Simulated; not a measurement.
# Atomic motion in the optical modes of InTe

A single layer of InTe with a hexagonal cell, 5.6 Å from its lowest to its highest nuclei, a = 4.383 Å in the plane. The arrows show how the atoms move in three of the vibrations at the zone centre; half a period later all arrows turn round. Modes computed with PBE by linear response (a plane-wave cutoff of 420 eV and 9 × 9 × 1 k-points).

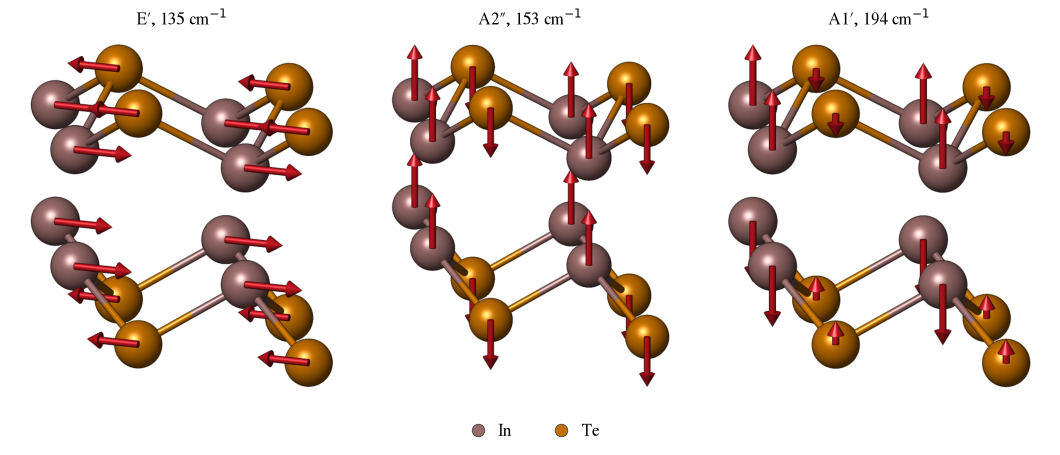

- The E′ mode at 135 cm⁻¹ is twofold, so the motion can also point elsewhere; in it In has 53 % of the kinetic energy.
- The A2″ mode at 153 cm⁻¹: In has 53 % of the kinetic energy.
- The A1′ mode at 194 cm⁻¹: In has 85 % of the kinetic energy.

Measured cost: 94 s on 4 threads of Intel Xeon Platinum 8488C (Sapphire Rapids), shared host (DFPT phonons, PBE, InTe, 4 atoms, k-mesh 9×9×1, cutoff 420 eV).
